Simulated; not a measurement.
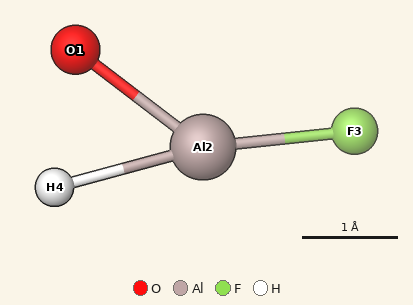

Figure 1. The structure as given in the input (ball-and-stick view, seen at a tilt; atoms are numbered from 1 in the order of the input). Sticks mark near contacts. Bond lengths as drawn: Al–F 1.64 Å, Al–H 1.66 Å and Al–O 1.69 Å.

# Molecular dynamics of AlHOF (part 1 of 3)

The run: molecular dynamics of AlHOF, multiplicity 2. Method and program: UHF/def2-SVP.

It belongs to a series of runs on one base structure; here: dynamics from the highest image of the converged band. Figures and captions count atoms from 1; the log counts them from 0 in places.

**The input**
```yaml
crystal:
  periodic: [false, false, false]
  atoms:
    - { symbol: O, position_ang: [0.311568, -0.612231, 1.126297] }
    - { symbol: Al, position_ang: [-0.121874, 0.12325, -0.332873] }
    - { symbol: F, position_ang: [-1.350728, -0.018927, -1.405945] }
    - { symbol: H, position_ang: [1.216534, 0.447707, 0.592222] }
magnetization:
  spin_polarized: true
  initial_magnetization: 1
basis:
  gaussian: { orbitals: def2-SVP }
hamiltonian:
  xc: hf
md:
  timestep: 0.5
  n_steps: 200
  ensemble: nve
  temperature: 300.0
  initial_velocities: maxwell_boltzmann
  seed: 9908
```

Hardware: 1 thread of Intel Xeon @ 2.50GHz (Skylake/Cascade Lake), 189 GiB of memory available, shared host.

Run as:
```bash
dft run input.yaml --threads 1 --pin off --max-ram 2048MiB --backend cpu --events-out ev --progress --plain --runs-dir out
```

**The program's output**
```
Engine: dft, x86_64-unknown-linux-gnu
Functional definition: HF
  exchange = exact_x
  correlation = 0
498 factors; integrals over basis functions are off by at most 3.1e-4 eV
mean field evaluation 1: about -11330.0016 eV, gradient 3.3e1 eV
mean field evaluation 2: about -11330.0306 eV, gradient 3.3e1 eV
mean field evaluation 4: about -11334.9544 eV, gradient 3.8e0 eV
mean field evaluation 8: about -11335.3947 eV, gradient 4.3e-1 eV
mean field evaluation 16: about -11335.4108 eV, gradient 3.8e-5 eV
mean field evaluation 32: about -11332.6428 eV, gradient 2.0e0 eV
mean field -11335.41084503 eV, -416.5686651373 hartree, gradient 3.8e-5 eV, S^2 0.878048; 0 other end points of the search recorded, 0 dependent functions left out
the calculation of the forces begins
reference -11335.41084503 eV, -416.5686651373 hartree; 16, 15 occupied and 35, 36 virtual orbitals, 498 factors
md step     0: t =     0.00 fs  T =   300.0 K  F+E_penalty+E_count = -11335.41084503 eV  E_kin = 0.077556 eV  conserved = -11335.33328903 eV  (75 SCF iters)
these checks for a lower state are left out or cut short: starts, cluster_reference, orbital_swaps, neighbouring_geometries, increment
498 factors; integrals over basis functions are off by at most 3.1e-4 eV
mean field -11335.40956638 eV, -416.5686181481 hartree, gradient 1.8e-5 eV, S^2 0.881568; 0 other end points of the search recorded, 0 dependent functions left out
the calculation of the forces begins
reference -11335.40956638 eV, -416.5686181481 hartree; 16, 15 occupied and 35, 36 virtual orbitals, 498 factors
md step     1: t =     0.50 fs  T =   295.1 K  F+E_penalty+E_count = -11335.40956638 eV  E_kin = 0.076291 eV  conserved = -11335.33327490 eV  (45 SCF iters)
[... from here on the SCF iterations and repeated set-up lines of each step are left out, up to the last step ...]
md step     2: t =     1.00 fs  T =   282.4 K  F+E_penalty+E_count = -11335.40626860 eV  E_kin = 0.073018 eV  conserved = -11335.33325028 eV  (46 SCF iters)
md step     3: t =     1.50 fs  T =   263.4 K  F+E_penalty+E_count = -11335.40131989 eV  E_kin = 0.068101 eV  conserved = -11335.33321873 eV  (44 SCF iters)
md step     4: t =     2.00 fs  T =   239.9 K  F+E_penalty+E_count = -11335.39520452 eV  E_kin = 0.062021 eV  conserved = -11335.33318360 eV  (43 SCF iters)
md step     5: t =     2.50 fs  T =   214.0 K  F+E_penalty+E_count = -11335.38846939 eV  E_kin = 0.055322 eV  conserved = -11335.33314788 eV  (53 SCF iters)
md step     6: t =     3.00 fs  T =   187.8 K  F+E_penalty+E_count = -11335.38167628 eV  E_kin = 0.048562 eV  conserved = -11335.33311394 eV  (45 SCF iters)
md step     7: t =     3.50 fs  T =   163.5 K  F+E_penalty+E_count = -11335.37536289 eV  E_kin = 0.042279 eV  conserved = -11335.33308352 eV  (44 SCF iters)
md step     8: t =     4.00 fs  T =   143.0 K  F+E_penalty+E_count = -11335.37001372 eV  E_kin = 0.036956 eV  conserved = -11335.33305785 eV  (44 SCF iters)
md step     9: t =     4.50 fs  T =   127.7 K  F+E_penalty+E_count = -11335.36603977 eV  E_kin = 0.033002 eV  conserved = -11335.33303755 eV  (43 SCF iters)
md step    10: t =     5.00 fs  T =   118.9 K  F+E_penalty+E_count = -11335.36376719 eV  E_kin = 0.030744 eV  conserved = -11335.33302275 eV  (46 SCF iters)
md step    11: t =     5.50 fs  T =   117.7 K  F+E_penalty+E_count = -11335.36343412 eV  E_kin = 0.030421 eV  conserved = -11335.33301303 eV  (55 SCF iters)
md step    12: t =     6.00 fs  T =   124.5 K  F+E_penalty+E_count = -11335.36519663 eV  E_kin = 0.032189 eV  conserved = -11335.33300728 eV  (56 SCF iters)
md step    13: t =     6.50 fs  T =   139.8 K  F+E_penalty+E_count = -11335.36914669 eV  E_kin = 0.036143 eV  conserved = -11335.33300339 eV  (58 SCF iters)
md step    14: t =     7.00 fs  T =   163.8 K  F+E_penalty+E_count = -11335.37534683 eV  E_kin = 0.042349 eV  conserved = -11335.33299755 eV  (45 SCF iters)
md step    15: t =     7.50 fs  T =   196.9 K  F+E_penalty+E_count = -11335.38389129 eV  E_kin = 0.050908 eV  conserved = -11335.33298338 eV  (56 SCF iters)
md step    16: t =     8.00 fs  T =   240.0 K  F+E_penalty+E_count = -11335.39500795 eV  E_kin = 0.062058 eV  conserved = -11335.33295041 eV  (65 SCF iters)
md step    17: t =     8.50 fs  T =   295.3 K  F+E_penalty+E_count = -11335.40922488 eV  E_kin = 0.076343 eV  conserved = -11335.33288154 eV  (65 SCF iters)
md step    18: t =     9.00 fs  T =   367.1 K  F+E_penalty+E_count = -11335.42763992 eV  E_kin = 0.094891 eV  conserved = -11335.33274924 eV  (54 SCF iters)
md step    19: t =     9.50 fs  T =   463.6 K  F+E_penalty+E_count = -11335.45235496 eV  E_kin = 0.119846 eV  conserved = -11335.33250929 eV  (68 SCF iters)
md step    20: t =    10.00 fs  T =   599.9 K  F+E_penalty+E_count = -11335.48717149 eV  E_kin = 0.155079 eV  conserved = -11335.33209253 eV  (67 SCF iters)
md step    21: t =    10.50 fs  T =   801.8 K  F+E_penalty+E_count = -11335.53867915 eV  E_kin = 0.207280 eV  conserved = -11335.33139937 eV  (51 SCF iters)
md step    22: t =    11.00 fs  T =  1112.1 K  F+E_penalty+E_count = -11335.61782290 eV  E_kin = 0.287497 eV  conserved = -11335.33032620 eV  (59 SCF iters)
md step    23: t =    11.50 fs  T =  1596.0 K  F+E_penalty+E_count = -11335.74154041 eV  E_kin = 0.412609 eV  conserved = -11335.32893150 eV  (68 SCF iters)
md step    24: t =    12.00 fs  T =  2336.9 K  F+E_penalty+E_count = -11335.93204452 eV  E_kin = 0.604125 eV  conserved = -11335.32791955 eV  (47 SCF iters)
md step    25: t =    12.50 fs  T =  3398.4 K  F+E_penalty+E_count = -11336.20750160 eV  E_kin = 0.878562 eV  conserved = -11335.32893933 eV  (45 SCF iters)
md step    26: t =    13.00 fs  T =  4743.5 K  F+E_penalty+E_count = -11336.56012047 eV  E_kin = 1.226301 eV  conserved = -11335.33381973 eV  (43 SCF iters)
md step    27: t =    13.50 fs  T =  6126.6 K  F+E_penalty+E_count = -11336.92840573 eV  E_kin = 1.583859 eV  conserved = -11335.34454659 eV  (40 SCF iters)
md step    28: t =    14.00 fs  T =  7012.1 K  F+E_penalty+E_count = -11337.17292372 eV  E_kin = 1.812768 eV  conserved = -11335.36015527 eV  (48 SCF iters)
md step    29: t =    14.50 fs  T =  6770.7 K  F+E_penalty+E_count = -11337.11421572 eV  E_kin = 1.750374 eV  conserved = -11335.36384167 eV  (36 SCF iters)
md step    30: t =    15.00 fs  T =  5652.7 K  F+E_penalty+E_count = -11336.78899548 eV  E_kin = 1.461327 eV  conserved = -11335.32766846 eV  (36 SCF iters)
md step    31: t =    15.50 fs  T =  5528.3 K  F+E_penalty+E_count = -11336.72911511 eV  E_kin = 1.429166 eV  conserved = -11335.29994893 eV  (37 SCF iters)
md step    32: t =    16.00 fs  T =  7436.1 K  F+E_penalty+E_count = -11337.26611356 eV  E_kin = 1.922378 eV  conserved = -11335.34373583 eV  (36 SCF iters)
md step    33: t =    16.50 fs  T =  9553.3 K  F+E_penalty+E_count = -11337.84451349 eV  E_kin = 2.469715 eV  conserved = -11335.37479809 eV  (36 SCF iters)
md step    34: t =    17.00 fs  T = 10123.8 K  F+E_penalty+E_count = -11337.98319492 eV  E_kin = 2.617205 eV  conserved = -11335.36598973 eV  (36 SCF iters)
md step    35: t =    17.50 fs  T =  9224.3 K  F+E_penalty+E_count = -11337.73380230 eV  E_kin = 2.384665 eV  conserved = -11335.34913709 eV  (39 SCF iters)
md step    36: t =    18.00 fs  T =  7635.4 K  F+E_penalty+E_count = -11337.31190465 eV  E_kin = 1.973900 eV  conserved = -11335.33800417 eV  (42 SCF iters)
md step    37: t =    18.50 fs  T =  5969.0 K  F+E_penalty+E_count = -11336.87555216 eV  E_kin = 1.543110 eV  conserved = -11335.33244231 eV  (45 SCF iters)
md step    38: t =    19.00 fs  T =  4554.3 K  F+E_penalty+E_count = -11336.50739055 eV  E_kin = 1.177366 eV  conserved = -11335.33002447 eV  (60 SCF iters)
md step    39: t =    19.50 fs  T =  3540.4 K  F+E_penalty+E_count = -11336.24434072 eV  E_kin = 0.915270 eV  conserved = -11335.32907093 eV  (53 SCF iters)
md step    40: t =    20.00 fs  T =  2988.7 K  F+E_penalty+E_count = -11336.10134402 eV  E_kin = 0.772646 eV  conserved = -11335.32869833 eV  (60 SCF iters)
md step    41: t =    20.50 fs  T =  2924.0 K  F+E_penalty+E_count = -11336.08442722 eV  E_kin = 0.755906 eV  conserved = -11335.32852109 eV  (60 SCF iters)
md step    42: t =    21.00 fs  T =  3357.3 K  F+E_penalty+E_count = -11336.19644747 eV  E_kin = 0.867935 eV  conserved = -11335.32851273 eV  (51 SCF iters)
md step    43: t =    21.50 fs  T =  4287.8 K  F+E_penalty+E_count = -11336.43747293 eV  E_kin = 1.108480 eV  conserved = -11335.32899294 eV  (46 SCF iters)
md step    44: t =    22.00 fs  T =  5682.4 K  F+E_penalty+E_count = -11336.79983849 eV  E_kin = 1.469002 eV  conserved = -11335.33083694 eV  (43 SCF iters)
md step    45: t =    22.50 fs  T =  7422.8 K  F+E_penalty+E_count = -11337.25491312 eV  E_kin = 1.918938 eV  conserved = -11335.33597490 eV  (41 SCF iters)
md step    46: t =    23.00 fs  T =  9196.6 K  F+E_penalty+E_count = -11337.72525621 eV  E_kin = 2.377498 eV  conserved = -11335.34775832 eV  (39 SCF iters)
md step    47: t =    23.50 fs  T = 10341.2 K  F+E_penalty+E_count = -11338.04156211 eV  E_kin = 2.673405 eV  conserved = -11335.36815689 eV  (37 SCF iters)
md step    48: t =    24.00 fs  T =  9898.1 K  F+E_penalty+E_count = -11337.94082079 eV  E_kin = 2.558863 eV  conserved = -11335.38195820 eV  (36 SCF iters)
md step    49: t =    24.50 fs  T =  7698.7 K  F+E_penalty+E_count = -11337.33191524 eV  E_kin = 1.990264 eV  conserved = -11335.34165133 eV  (37 SCF iters)
md step    50: t =    25.00 fs  T =  6083.8 K  F+E_penalty+E_count = -11336.85501597 eV  E_kin = 1.572785 eV  conserved = -11335.28223096 eV  (38 SCF iters)
md step    51: t =    25.50 fs  T =  7356.0 K  F+E_penalty+E_count = -11337.23492519 eV  E_kin = 1.901667 eV  conserved = -11335.33325790 eV  (51 SCF iters)
md step    52: t =    26.00 fs  T =  9574.6 K  F+E_penalty+E_count = -11337.85660954 eV  E_kin = 2.475230 eV  conserved = -11335.38137984 eV  (37 SCF iters)
md step    53: t =    26.50 fs  T = 10148.5 K  F+E_penalty+E_count = -11337.99424785 eV  E_kin = 2.623593 eV  conserved = -11335.37065442 eV  (37 SCF iters)
md step    54: t =    27.00 fs  T =  9043.0 K  F+E_penalty+E_count = -11337.68710580 eV  E_kin = 2.337789 eV  conserved = -11335.34931687 eV  (38 SCF iters)
md step    55: t =    27.50 fs  T =  7229.8 K  F+E_penalty+E_count = -11337.20543562 eV  E_kin = 1.869040 eV  conserved = -11335.33639581 eV  (41 SCF iters)
md step    56: t =    28.00 fs  T =  5427.6 K  F+E_penalty+E_count = -11336.73378996 eV  E_kin = 1.403137 eV  conserved = -11335.33065324 eV  (44 SCF iters)
md step    57: t =    28.50 fs  T =  3982.9 K  F+E_penalty+E_count = -11336.35825668 eV  E_kin = 1.029657 eV  conserved = -11335.32859919 eV  (47 SCF iters)
md step    58: t =    29.00 fs  T =  3025.3 K  F+E_penalty+E_count = -11336.11025682 eV  E_kin = 0.782108 eV  conserved = -11335.32814841 eV  (49 SCF iters)
md step    59: t =    29.50 fs  T =  2586.0 K  F+E_penalty+E_count = -11335.99678207 eV  E_kin = 0.668535 eV  conserved = -11335.32824678 eV  (66 SCF iters)
md step    60: t =    30.00 fs  T =  2662.0 K  F+E_penalty+E_count = -11336.01652869 eV  E_kin = 0.688178 eV  conserved = -11335.32835044 eV  (51 SCF iters)
md step    61: t =    30.50 fs  T =  3246.8 K  F+E_penalty+E_count = -11336.16783823 eV  E_kin = 0.839354 eV  conserved = -11335.32848389 eV  (51 SCF iters)
md step    62: t =    31.00 fs  T =  4328.8 K  F+E_penalty+E_count = -11336.44832683 eV  E_kin = 1.119070 eV  conserved = -11335.32925656 eV  (46 SCF iters)
md step    63: t =    31.50 fs  T =  5857.5 K  F+E_penalty+E_count = -11336.84605847 eV  E_kin = 1.514286 eV  conserved = -11335.33177275 eV  (45 SCF iters)
md step    64: t =    32.00 fs  T =  7677.8 K  F+E_penalty+E_count = -11337.32285865 eV  E_kin = 1.984853 eV  conserved = -11335.33800566 eV  (41 SCF iters)
md step    65: t =    32.50 fs  T =  9420.8 K  F+E_penalty+E_count = -11337.78617361 eV  E_kin = 2.435472 eV  conserved = -11335.35070147 eV  (39 SCF iters)
md step    66: t =    33.00 fs  T = 10397.0 K  F+E_penalty+E_count = -11338.05670567 eV  E_kin = 2.687834 eV  conserved = -11335.36887123 eV  (37 SCF iters)
md step    67: t =    33.50 fs  T =  9811.6 K  F+E_penalty+E_count = -11337.90888729 eV  E_kin = 2.536505 eV  conserved = -11335.37238188 eV  (36 SCF iters)
md step    68: t =    34.00 fs  T =  7929.9 K  F+E_penalty+E_count = -11337.37723250 eV  E_kin = 2.050045 eV  conserved = -11335.32718758 eV  (37 SCF iters)
md step    69: t =    34.50 fs  T =  6988.2 K  F+E_penalty+E_count = -11337.10026875 eV  E_kin = 1.806584 eV  conserved = -11335.29368500 eV  (37 SCF iters)
md step    70: t =    35.00 fs  T =  8273.5 K  F+E_penalty+E_count = -11337.48171631 eV  E_kin = 2.138854 eV  conserved = -11335.34286241 eV  (37 SCF iters)
md step    71: t =    35.50 fs  T =  9847.9 K  F+E_penalty+E_count = -11337.91887574 eV  E_kin = 2.545891 eV  conserved = -11335.37298464 eV  (36 SCF iters)
md step    72: t =    36.00 fs  T =  9957.1 K  F+E_penalty+E_count = -11337.93598411 eV  E_kin = 2.574120 eV  conserved = -11335.36186378 eV  (38 SCF iters)
md step    73: t =    36.50 fs  T =  8772.1 K  F+E_penalty+E_count = -11337.61301181 eV  E_kin = 2.267776 eV  conserved = -11335.34523575 eV  (40 SCF iters)
md step    74: t =    37.00 fs  T =  7070.9 K  F+E_penalty+E_count = -11337.16331406 eV  E_kin = 1.827957 eV  conserved = -11335.33535667 eV  (42 SCF iters)
md step    75: t =    37.50 fs  T =  5400.0 K  F+E_penalty+E_count = -11336.72699891 eV  E_kin = 1.396020 eV  conserved = -11335.33097906 eV  (56 SCF iters)
md step    76: t =    38.00 fs  T =  4020.7 K  F+E_penalty+E_count = -11336.36885227 eV  E_kin = 1.039424 eV  conserved = -11335.32942843 eV  (60 SCF iters)
md step    77: t =    38.50 fs  T =  3029.5 K  F+E_penalty+E_count = -11336.11227044 eV  E_kin = 0.783186 eV  conserved = -11335.32908397 eV  (63 SCF iters)
md step    78: t =    39.00 fs  T =  2449.2 K  F+E_penalty+E_count = -11335.96234854 eV  E_kin = 0.633158 eV  conserved = -11335.32919016 eV  (61 SCF iters)
md step    79: t =    39.50 fs  T =  2274.0 K  F+E_penalty+E_count = -11335.91726894 eV  E_kin = 0.587866 eV  conserved = -11335.32940250 eV  (65 SCF iters)
md step    80: t =    40.00 fs  T =  2491.1 K  F+E_penalty+E_count = -11335.97362726 eV  E_kin = 0.643989 eV  conserved = -11335.32963787 eV  (69 SCF iters)
md step    81: t =    40.50 fs  T =  3084.6 K  F+E_penalty+E_count = -11336.12754990 eV  E_kin = 0.797422 eV  conserved = -11335.33012748 eV  (64 SCF iters)
md step    82: t =    41.00 fs  T =  4024.0 K  F+E_penalty+E_count = -11336.37154448 eV  E_kin = 1.040289 eV  conserved = -11335.33125556 eV  (64 SCF iters)
md step    83: t =    41.50 fs  T =  5239.9 K  F+E_penalty+E_count = -11336.68850027 eV  E_kin = 1.354608 eV  conserved = -11335.33389207 eV  (47 SCF iters)
md step    84: t =    42.00 fs  T =  6573.3 K  F+E_penalty+E_count = -11337.03912327 eV  E_kin = 1.699337 eV  conserved = -11335.33978611 eV  (44 SCF iters)
md step    85: t =    42.50 fs  T =  7683.4 K  F+E_penalty+E_count = -11337.33796817 eV  E_kin = 1.986307 eV  conserved = -11335.35166102 eV  (41 SCF iters)
md step    86: t =    43.00 fs  T =  7937.6 K  F+E_penalty+E_count = -11337.42206280 eV  E_kin = 2.052018 eV  conserved = -11335.37004465 eV  (38 SCF iters)
md step    87: t =    43.50 fs  T =  6553.0 K  F+E_penalty+E_count = -11337.07306883 eV  E_kin = 1.694076 eV  conserved = -11335.37899326 eV  (36 SCF iters)
md step    88: t =    44.00 fs  T =  3684.6 K  F+E_penalty+E_count = -11336.29119832 eV  E_kin = 0.952542 eV  conserved = -11335.33865673 eV  (36 SCF iters)
md step    89: t =    44.50 fs  T =  1814.4 K  F+E_penalty+E_count = -11335.75665778 eV  E_kin = 0.469052 eV  conserved = -11335.28760530 eV  (37 SCF iters)
md step    90: t =    45.00 fs  T =  3135.9 K  F+E_penalty+E_count = -11336.14206865 eV  E_kin = 0.810682 eV  conserved = -11335.33138671 eV  (37 SCF iters)
md step    91: t =    45.50 fs  T =  5824.0 K  F+E_penalty+E_count = -11336.88012553 eV  E_kin = 1.505630 eV  conserved = -11335.37449583 eV  (35 SCF iters)
md step    92: t =    46.00 fs  T =  7319.5 K  F+E_penalty+E_count = -11337.26035747 eV  E_kin = 1.892228 eV  conserved = -11335.36812964 eV  (36 SCF iters)
md step    93: t =    46.50 fs  T =  7300.1 K  F+E_penalty+E_count = -11337.23801121 eV  E_kin = 1.887232 eV  conserved = -11335.35077884 eV  (38 SCF iters)
md step    94: t =    47.00 fs  T =  6467.5 K  F+E_penalty+E_count = -11337.01144815 eV  E_kin = 1.671971 eV  conserved = -11335.33947711 eV  (40 SCF iters)
md step    95: t =    47.50 fs  T =  5416.2 K  F+E_penalty+E_count = -11336.73412155 eV  E_kin = 1.400187 eV  conserved = -11335.33393405 eV  (45 SCF iters)
md step    96: t =    48.00 fs  T =  4467.4 K  F+E_penalty+E_count = -11336.48636897 eV  E_kin = 1.154916 eV  conserved = -11335.33145250 eV  (63 SCF iters)
md step    97: t =    48.50 fs  T =  3771.8 K  F+E_penalty+E_count = -11336.30542416 eV  E_kin = 0.975081 eV  conserved = -11335.33034316 eV  (63 SCF iters)
md step    98: t =    49.00 fs  T =  3398.4 K  F+E_penalty+E_count = -11336.20835208 eV  E_kin = 0.878556 eV  conserved = -11335.32979631 eV  (111 SCF iters)
md step    99: t =    49.50 fs  T =  3381.9 K  F+E_penalty+E_count = -11336.20375963 eV  E_kin = 0.874297 eV  conserved = -11335.32946306 eV  (58 SCF iters)
md step   100: t =    50.00 fs  T =  3743.4 K  F+E_penalty+E_count = -11336.29698414 eV  E_kin = 0.967750 eV  conserved = -11335.32923452 eV  (60 SCF iters)
md step   101: t =    50.50 fs  T =  4496.4 K  F+E_penalty+E_count = -11336.49164283 eV  E_kin = 1.162420 eV  conserved = -11335.32922307 eV  (63 SCF iters)
md step   102: t =    51.00 fs  T =  5639.9 K  F+E_penalty+E_count = -11336.78788210 eV  E_kin = 1.458039 eV  conserved = -11335.32984293 eV  (48 SCF iters)
md step   103: t =    51.50 fs  T =  7133.0 K  F+E_penalty+E_count = -11337.17608257 eV  E_kin = 1.844021 eV  conserved = -11335.33206203 eV  (44 SCF iters)
md step   104: t =    52.00 fs  T =  8838.0 K  F+E_penalty+E_count = -11337.62261375 eV  E_kin = 2.284805 eV  conserved = -11335.33780863 eV  (43 SCF iters)
md step   105: t =    52.50 fs  T = 10418.1 K  F+E_penalty+E_count = -11338.04310885 eV  E_kin = 2.693298 eV  conserved = -11335.34981083 eV  (37 SCF iters)
md step   106: t =    53.00 fs  T = 11234.3 K  F+E_penalty+E_count = -11338.27142826 eV  E_kin = 2.904282 eV  conserved = -11335.36714627 eV  (36 SCF iters)
md step   107: t =    53.50 fs  T = 10564.3 K  F+E_penalty+E_count = -11338.10112531 eV  E_kin = 2.731075 eV  conserved = -11335.37004985 eV  (35 SCF iters)
```

The run behind this (4 atoms in its input) needed 4.1 min on one thread of Intel Xeon at 2.5 GHz (Skylake/Cascade Lake). The machine was shared with other jobs. The program was a development build.
